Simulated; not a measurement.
## Gd$_{2}$SeO$_{2}$: single-point calculation (part 1 of 2)

- system: Gd$_{2}$SeO$_{2}$ (P-3m1, 5 atoms in the cell)
- method: DFT HSE06, scalar-relativistic, plane waves, PAW, spin-polarised (unnamed code)

Figures and captions count atoms from 1; the log counts them from 0 in places.

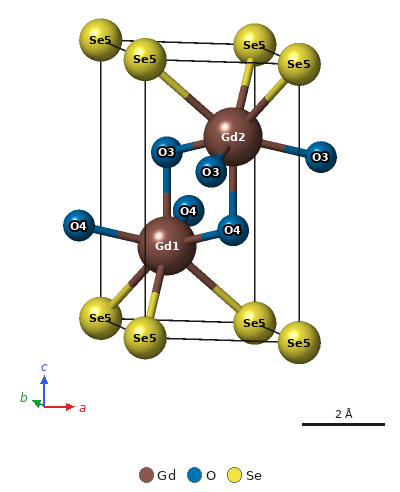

*The structure (ball-and-stick view of the cell of the calculation, seen slightly off an axis; bonded neighbours outside the cell are drawn too; atoms are numbered from 1 in the order of the input).*

## Input file
```yaml
crystal:
  lattice:
    - [3.9154673139, 0.0, 0.0]
    - [-1.957733657, 3.3908941615, 0.0]
    - [0.0, 0.0, 6.9270145904]
  atoms:
    - { symbol: Gd, position: [0.3333333333, 0.6666666667, 0.2896399659], spin: 7.56 }
    - { symbol: Gd, position: [0.6666666667, 0.3333333333, 0.7103600341], spin: 7.56 }
    - { symbol: O, position: [0.3333333333, 0.6666666667, 0.6257032843] }
    - { symbol: O, position: [0.6666666667, 0.3333333333, 0.3742967157] }
    - { symbol: Se, position: [0.0, 0.0, 0.0] }
basis:
  ecutwfc: 420
  ecutrho_ratio: 4
kpoints:
  mp_grid: { grid: [6, 6, 4] }
hamiltonian:
  xc: hse06
scf:
  occupations: { method: gaussian, width: 0.05 }
output:
  forces: true
  stress: true
  eigenvalues: true
  populations: true
  hubbard: { sites: [{ species: Gd, l: f }] }
  write_density: true
  write_potential: true
  elf: true
  volumetric_format: npy
magnetization:
  spin_polarized: true
checkpoint:
  read: start.run
  write: ck
  compress: false
  write_wavefunctions: false
  write_every: 100000
```

Run on 4 threads of Arm Neoverse V1, 24 GiB of memory available, shared host.

Run as:
```bash
dft run input.yaml --threads 4 --pin off --max-ram 8192MiB --backend cpu --events-out ev --progress --plain --runs-dir out
```

## What the program printed
```
Warning: output.stress: scf.convergence.dr2_threshold = 1e-7 eV (the SCF's general default) is looser than the 5e-10 eV advised for a printed stress (1e-10 eV for each atom of the cell: 5). What an SCF threshold leaves in a stress goes as its square root, and in the free energy as the threshold itself, and one threshold admits the most on a small cell: of the crystals measured, under no hybrid functional and no lock of the moments, on runs that ended without the residual-converged pass, on stresses that held no estimate of that error, the worst erred by over 100 MPa in a component at 1e-7 eV an atom and by under 5 at 1e-10. Set scf.convergence.dr2_threshold to 5e-10 eV or tighter. The threshold is an SCF's pass mark: one that does not reach it within its budget of iterations ends unconverged, or closes short of it on a stop that the run arms, and scf.convergence.dr2_threshold's page says what that costs each kind of run
Warning: output.stress: scf.exx.energy_threshold = 1e-6 eV is looser than the 5e-8 eV advised for a stress under a hybrid functional (1e-8 eV for each atom of the cell: 5). Every SCF of the exchange loop can meet its threshold on dr2 while the loop round them stops early: no threshold on dr2 bounds what that leaves in the stress. Set scf.exx.energy_threshold to 5e-8 eV or tighter. The threshold is the loop's pass mark: a loop that does not reach it within its budget of cycles ends unconverged, and scf.exx.energy_threshold's page has the law
Warning: checkpoint.read: hamiltonian.xc differs: saved pbe, current hse06; the SCF iterates under this deck's functional from the saved state
Warning: checkpoint.read: the saved state's DFT+U term is not this run's: `term`: saved present, current none. As far as this difference goes, the run starts from the state without its orbitals and occupation matrices. It converges under its own deck, and can end on the saved state's solution where another lies lower in energy: compare its result with that of a run that reads no state
Gd: projections on atomic orbitals take those of the free atom [Kr 4d10] 4f7 5s2 5p6 5d1 6s2, of charge +0.00 (hamiltonian.pseudopotentials.projection_atoms); the dataset's partial waves leave at most 2.5e-4 of an orbital's norm unspanned inside its sphere
Engine: dft, aarch64-unknown-linux-gnu
Pseudopotentials: kind: paw
Pseudopotential: Gd, paw, valence charge 18, recommended cutoff 420 eV (normal), Gd.paw
Pseudopotential: O, paw, valence charge 6, recommended cutoff 420 eV (normal), O.paw
Pseudopotential: Se, paw, valence charge 16, recommended cutoff 420 eV (normal), Se.paw
Functional definition: HSE06
  parameter a = 0.25
  parameter omega = 0.11/bohr
  exchange = pbe_x - a*pbe_x_sr(omega) + a*exact_x_sr(omega)
  correlation = pbe_c
Crystal: 5 atoms, lattice volume = 91.970 Å³
Basis set: ecut = 420 eV, 1835 PW (Γ), exchange–correlation on 54×54×96 points (8 copies of the dense FFT grid, shifted against one another)
Bands: 48, of which v1, the nominal top of the filled ones, is band 32 counted from 1 (31 counted from 0)
Symmetry: 12 space group operations
Space group: P-3m1 (ITA 164), of the structure as read, at distance tolerance 4.5e-5 Å
Magnetic group: BNS 164.85 (UNI 1315), of the structure as read, at distance tolerance 4.5e-5 Å
k-points: 24 of 144
Non-local potential: Gd, projectors of the file, l = 0: 3, l = 1: 2, l = 2: 2, l = 3: 3
Non-local potential: O, projectors of the file, l = 0: 2, l = 1: 2, l = 2: 1
Non-local potential: Se, projectors of the file, l = 0: 2, l = 1: 2, l = 2: 3, l = 3: 1
PAW form: soft (Blöchl's): semilocal exchange-correlation on the pseudo side does not see the compensation charge
PAW frozen core: Gd, regenerated for the run's functional, and the local potential with it (the file was generated under x = pbe(κ = 0.804, μ = 0.2195149727645171), c = pbe(β = 0.06672455060314922))
PAW frozen core: O, regenerated for the run's functional, and the local potential with it (the file was generated under x = pbe(κ = 0.804, μ = 0.2195149727645171), c = pbe(β = 0.06672455060314922))
PAW frozen core: Se, regenerated for the run's functional, and the local potential with it (the file was generated under x = pbe(κ = 0.804, μ = 0.2195149727645171), c = pbe(β = 0.06672455060314922))
PAW one-centre angular grid: Gd, 590 points (default); XC on 96 Gauss nodes
PAW one-centre angular grid: O, 110 points (default); XC on 96 Gauss nodes
PAW one-centre angular grid: Se, 590 points (default); XC on 64 Gauss nodes
Initial density: read from a saved state, or passed on in memory by an earlier SCF of this step, an earlier step, the calling program or the single point that the run made first
Starting moments: Σ|m| = 15.12 μB on 2 of 5 sites; this step starts from the density that it was given
Initial wavefunctions: pseudopotential atomic-orbital guess
Functional: x = pbe(κ = 0.804, μ = 0.2195149727645171) + 0.25 (exact − pbe) at short range (hse, ω = 0.20786987370883472 Å⁻¹), c = pbe(β = 0.06672455060314922); HSE06 as pw.x's `hse` composes it (authors' and Libxc's form: `xc: wpbeh`)
Exchange kernel: α = 0.2500, screened, ω = 0.2079 Å⁻¹, Wigner–Seitz truncation, v(0) = 1046.7198 eV·Å³, q-mesh 6×6×4, nearest image of the exchange supercell L = 23.49 Å, pair-density grid 20×20×36, without the augmentation charges, whose exchange is taken in its separable form by FFT convolution over the k-point mesh (sized by the pseudopotential files, 24×24×48 at the most), smooth part of the exact exchange by density-matrix convolution
Frozen-core exchange: fock
iter 1 solved again at ethr=5.68e-5 eV; its pass at ethr=1.00e-1 eV (dr2=3.63e-2 eV) is discarded
SCF iter   1: F=—  HF=-25285.659695 eV  |F-HF|=—  |Δ(HF+E_count)|=         —  Δρ=7.30e-3 (↑7.30e-3 ↓2.93e-3)  dr2=6.86e-2  dr2_m=7.41e-3  M=14.000 μB ∫|m|=14.157 μB  β_m=0.30  ethr=5.68e-5  ⟨swp⟩=5.3  Hψ=13185  notcnv=0
eigensolver tolerance schedule calibrated: the retry pair's looser diagonalisation under-reported the residual by θ = 0.37 (0.11/decade); ethr = c·dr2/N_el runs at the constant in force after the calibration composes with the one it found (an armed cap, an earlier calibration), c = 7.9e-2
preconditioner: auto → none  [insulator: Δε(μ)=2.881 eV  Ē_g=16.217 eV  σ=0.050 eV  W_gap=1.00  n_scr=22 (ndim 8)  ℏωp=27.4 eV  f_vac=0.035  D(μ)=0.00/eV (n_scr^D=0)]
SCF iter   2: F=—  HF=-25285.690411 eV  |F-HF|=—  |Δ(HF+E_count)|=   3.07e-2  Δρ=4.59e-3 (↑4.59e-3 ↓2.55e-3)  dr2=2.95e-2  dr2_m=4.17e-3  M=14.000 μB ∫|m|=14.185 μB  β_m=0.46  ethr=5.68e-5  ⟨swp⟩=3.8  Hψ=6760  notcnv=0
SCF iter   3: F=—  HF=-25285.678087 eV  |F-HF|=—  |Δ(HF+E_count)|=   1.23e-2  Δρ=2.53e-3 (↑2.51e-3 ↓2.53e-3)  dr2=1.58e-2  dr2_m=7.17e-5  M=14.000 μB ∫|m|=14.197 μB  β_m=0.44  ethr=3.61e-5  ⟨swp⟩=4.0  Hψ=7217  notcnv=0
iter 4 solved again at ethr=9.96e-7 eV; its pass at ethr=1.83e-5 eV (dr2=8.08e-4 eV) is discarded
SCF iter   4: F=—  HF=-25285.672454 eV  |F-HF|=—  |Δ(HF+E_count)|=   5.63e-3  Δρ=7.52e-4 (↑6.58e-4 ↓7.52e-4)  dr2=8.36e-4  dr2_m=5.23e-5  M=14.000 μB ∫|m|=14.194 μB  β_m=0.49  ethr=9.96e-7  ⟨swp⟩=2.4  Hψ=8792  notcnv=0
SCF iter   5: F=—  HF=-25285.672269 eV  |F-HF|=—  |Δ(HF+E_count)|=   1.85e-4  Δρ=2.93e-4 (↑2.93e-4 ↓2.20e-4)  dr2=1.43e-4  dr2_m=2.03e-5  M=14.000 μB ∫|m|=14.192 μB  β_m=0.55  ethr=9.96e-7  ⟨swp⟩=4.0  Hψ=5549  notcnv=0
SCF iter   6: F=-25285.672243 eV  HF=-25285.672252 eV  |F-HF|=8.83e-6  |Δ(HF+E_count)|=   1.71e-5  Δρ=1.49e-4 (↑1.49e-4 ↓7.98e-5)  dr2=1.90e-5  dr2_m=6.20e-6  M=14.000 μB ∫|m|=14.192 μB  ethr=1.72e-7  ⟨swp⟩=3.2  Hψ=4430  notcnv=0
SCF 1 stopped early in 6 iterations: F = -25285.672243 eV  dr2 = 1.90e-5
  Residual-converged pass: ⟨swp⟩=4.7  Hψ=7028  notcnv=0  max |occ|·‖R‖ = 6.7e-6 eV (tolerance 6.7e-6 eV)  dr2=1.89e-5  dr2_m=6.20e-6  dr2_onsite=1.28e-5  max |Δocc| = 0.0e0
  greatest PAW one-centre occupation: 1.002 electrons in one spin orbital (limit 2), on the Gd atom at site 1 (counted from 0), in its partial waves of l = 0
hybrid outer 1: dexx = +7.702e-2 eV, tail = 7.69e-4 eV
Initial density: handed on by an earlier stage of this run
Initial wavefunctions: those handed on with the density
Exchange kernel: α = 0.2500, screened, ω = 0.2079 Å⁻¹, Wigner–Seitz truncation, v(0) = 1046.7198 eV·Å³, q-mesh 6×6×4, nearest image of the exchange supercell L = 23.49 Å, pair-density grid 20×20×36, without the augmentation charges, whose exchange is taken in its separable form by FFT convolution over the k-point mesh (sized by the pseudopotential files, 24×24×48 at the most), smooth part of the exact exchange by density-matrix convolution
Frozen-core exchange: fock
SCF iter   1: F=—  HF=-25285.668173 eV  |F-HF|=—  |Δ(HF+E_count)|=         —  Δρ=1.43e-4 (↑5.49e-5 ↓1.43e-4)  dr2=3.50e-5  dr2_m=2.97e-6  M=14.000 μB ∫|m|=14.188 μB  β_m=0.30  ethr=6.01e-6  ⟨swp⟩=3.1  Hψ=4784  notcnv=0
preconditioner: auto → none  [insulator: Δε(μ)=2.911 eV  Ē_g=16.273 eV  σ=0.050 eV  W_gap=1.00  n_scr=22 (ndim 8)  ℏωp=27.4 eV  f_vac=0.039  D(μ)=0.00/eV (n_scr^D=0)]
SCF iter   2: F=—  HF=-25285.668203 eV  |F-HF|=—  |Δ(HF+E_count)|=   3.04e-5  Δρ=1.12e-4 (↑5.48e-5 ↓1.12e-4)  dr2=1.65e-5  dr2_m=2.79e-6  M=14.000 μB ∫|m|=14.187 μB  β_m=0.47  ethr=5.04e-8  ⟨swp⟩=4.9  Hψ=6490  notcnv=0
SCF iter   3: F=—  HF=-25285.668204 eV  |F-HF|=—  |Δ(HF+E_count)|=   3.79e-7  Δρ=7.24e-5 (↑7.24e-5 ↓3.26e-5)  dr2=7.05e-6  dr2_m=6.52e-7  M=14.000 μB ∫|m|=14.186 μB  β_m=0.49  ethr=2.56e-8  ⟨swp⟩=3.7  Hψ=4640  notcnv=0  defer=3
SCF iter   4: F=—  HF=-25285.668201 eV  |F-HF|=—  |Δ(HF+E_count)|=   2.13e-6  Δρ=2.34e-5 (↑2.34e-5 ↓2.29e-5)  dr2=2.68e-7  dr2_m=3.45e-7  M=14.000 μB ∫|m|=14.186 μB  β_m=0.57  ethr=1.04e-8  ⟨swp⟩=3.3  Hψ=4412  notcnv=0  defer=8
SCF iter   5: F=—  HF=-25285.668202 eV  |F-HF|=—  |Δ(HF+E_count)|=   2.27e-7  Δρ=1.29e-5 (↑8.52e-6 ↓1.29e-5)  dr2=7.28e-8  dr2_m=8.65e-8  M=14.000 μB ∫|m|=14.185 μB  β_m=0.63  ethr=4.08e-10  ⟨swp⟩=4.2  Hψ=7368  notcnv=0
SCF iter   6: F=—  HF=-25285.668202 eV  |F-HF|=—  |Δ(HF+E_count)|=   3.69e-8  Δρ=5.81e-6 (↑2.92e-6 ↓5.81e-6)  dr2=2.15e-8  dr2_m=1.45e-8  M=14.000 μB ∫|m|=14.185 μB  β_m=0.63  ethr=1.10e-10  ⟨swp⟩=4.3  Hψ=5588  notcnv=0  defer=1
SCF iter   7: F=—  HF=-25285.668202 eV  |F-HF|=—  |Δ(HF+E_count)|=   2.70e-9  Δρ=2.74e-6 (↑2.74e-6 ↓7.21e-7)  dr2=6.61e-9  dr2_m=2.01e-9  M=14.000 μB ∫|m|=14.185 μB  β_m=0.73  ethr=3.24e-11  ⟨swp⟩=4.3  Hψ=5234  notcnv=0  defer=16
SCF iter   8: F=—  HF=-25285.668202 eV  |F-HF|=—  |Δ(HF+E_count)|=   1.33e-9  Δρ=6.42e-7 (↑4.12e-7 ↓6.42e-7)  dr2=2.18e-10  dr2_m=1.76e-10  M=14.000 μB ∫|m|=14.185 μB  β_m=0.72  ethr=1.01e-11  ⟨swp⟩=4.0  Hψ=4451  notcnv=0  defer=10
SCF iter   9: F=-25285.668202 eV  HF=-25285.668202 eV  |F-HF|=3.27e-11  |Δ(HF+E_count)|=  9.82e-11  Δρ=2.40e-7 (↑2.40e-7 ↓1.18e-7)  dr2=5.00e-11  dr2_m=1.64e-11  M=14.000 μB ∫|m|=14.185 μB  ethr=1.11e-12 (applied; sched 1.00e-12)  ⟨swp⟩=3.9  Hψ=4964  notcnv=0
SCF 2 converged in 9 iterations: F = -25285.668202 eV  dr2 = 5.00e-11
  Residual-converged pass: ⟨swp⟩=3.4  Hψ=5021  notcnv=0  max |occ|·‖R‖ = 2.7e-7 eV (tolerance 2.7e-7 eV)  dr2=4.84e-11  dr2_m=1.84e-11  dr2_onsite=1.59e-11  max |Δocc| = 0.0e0
hybrid outer 2: dexx = +2.274e-5 eV, tail = 3.88e-7 eV, Δε = 9.55e-3 eV (about 3.05e-4 eV left of the loop's levels), ΔF = 6.43e-3 eV/Å (tail 2.29e-3)
Exchange kernel: α = 0.2500, screened, ω = 0.2079 Å⁻¹, Wigner–Seitz truncation, v(0) = 1046.7198 eV·Å³, q-mesh 6×6×4, nearest image of the exchange supercell L = 23.49 Å, pair-density grid 20×20×36, without the augmentation charges, whose exchange is taken in its separable form by FFT convolution over the k-point mesh (sized by the pseudopotential files, 24×24×48 at the most), smooth part of the exact exchange by density-matrix convolution
Frozen-core exchange: fock
SCF iter   1: F=—  HF=-25285.668201 eV  |F-HF|=—  |Δ(HF+E_count)|=         —  Δρ=1.69e-6 (↑1.69e-6 ↓1.67e-6)  dr2=5.68e-9  dr2_m=1.50e-9  M=14.000 μB ∫|m|=14.185 μB  β_m=0.30  ethr=3.03e-9  ⟨swp⟩=5.2  Hψ=4922  notcnv=0
preconditioner: auto → none  [insulator: Δε(μ)=2.916 eV  Ē_g=16.274 eV  σ=0.050 eV  W_gap=1.00  n_scr=22 (ndim 8)  ℏωp=27.4 eV  f_vac=0.039  D(μ)=0.00/eV (n_scr^D=0)]
SCF iter   2: F=—  HF=-25285.668201 eV  |F-HF|=—  |Δ(HF+E_count)|=   1.12e-8  Δρ=1.42e-6 (↑1.39e-6 ↓1.42e-6)  dr2=1.57e-9  dr2_m=1.32e-9  M=14.000 μB ∫|m|=14.185 μB  β_m=0.48  ethr=7.84e-12  ⟨swp⟩=5.0  Hψ=6939  notcnv=0
SCF iter   3: F=—  HF=-25285.668201 eV  |F-HF|=—  |Δ(HF+E_count)|=  8.66e-10  Δρ=8.69e-7 (↑5.31e-7 ↓8.69e-7)  dr2=5.01e-10  dr2_m=2.71e-10  M=14.000 μB ∫|m|=14.185 μB  β_m=0.62  ethr=2.36e-12  ⟨swp⟩=4.7  Hψ=5403  notcnv=0  defer=1
SCF iter   4: F=—  HF=-25285.668201 eV  |F-HF|=—  |Δ(HF+E_count)|=  2.40e-10  Δρ=6.08e-7 (↑6.08e-7 ↓3.23e-7)  dr2=6.82e-10  dr2_m=4.63e-11  M=14.000 μB ∫|m|=14.185 μB  β_m=0.51  ethr=1.07e-12 (applied; sched 1.00e-12)  ⟨swp⟩=4.3  Hψ=5290  notcnv=0
SCF iter   5: F=-25285.668201 eV  HF=-25285.668201 eV  |F-HF|=4.00e-11  |Δ(HF+E_count)|=  2.18e-10  Δρ=2.19e-7 (↑2.19e-7 ↓6.75e-8)  dr2=3.70e-11  dr2_m=1.29e-11  M=14.000 μB ∫|m|=14.185 μB  ethr=1.00e-12  ⟨swp⟩=3.1  Hψ=4131  notcnv=0
SCF 3 converged in 5 iterations: F = -25285.668201 eV  dr2 = 3.70e-11
  Residual-converged pass: ⟨swp⟩=3.5  Hψ=5215  notcnv=0  max |occ|·‖R‖ = 2.6e-7 eV (tolerance 2.7e-7 eV)  dr2=2.80e-11  dr2_m=1.38e-11  dr2_onsite=1.34e-11  max |Δocc| = 0.0e0
```

Time and hardware: the HSE06 single point behind this (5 atoms in its input) took 2.3 min of wall time on 4 threads of Arm Neoverse V1. The machine was shared, so the time is rough. The unnamed code was a development build.
